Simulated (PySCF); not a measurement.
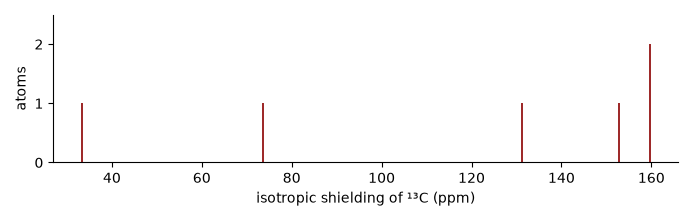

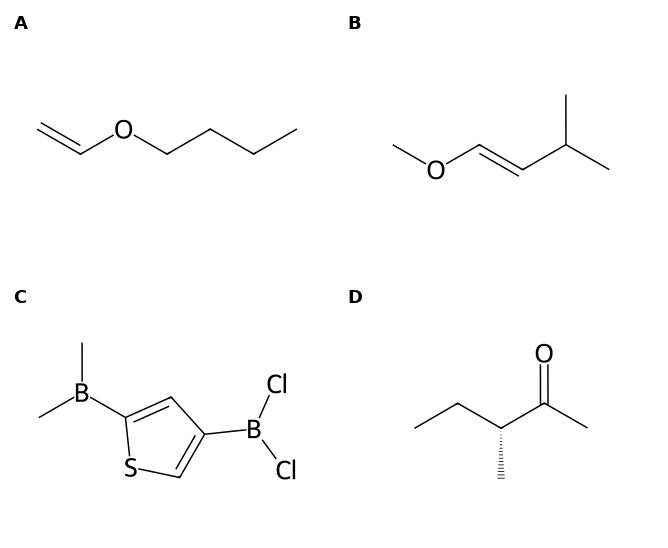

The sticks are computed shieldings of one of the molecules, for one fixed geometry (GFN2-xTB) with near-equal lines merged to their mean. Low shielding means a high chemical shift. Method: GIAO PBE0/pcSseg-1 NMR shielding, non-relativistic, gas phase (PySCF 2.14.0).

Which molecule gives this pattern?

B, `CO/C=C/C(C)C`. Its 6 C atoms give lines at 33.3, 73.6, 131.2, 152.9, 159.6 (2 atoms) ppm.

The geometry is semi-empirical. Around B such bond lengths and angles can be off by a tenth of an ångström or more and by several degrees, and values that hang on the shape move with them.

Cost: 4 timed runs behind this (PBE0/pcSseg-1 NMR shielding; inputs of 19 atoms) needed 22 to 59 s of wall time each, on one thread (processor not recorded).
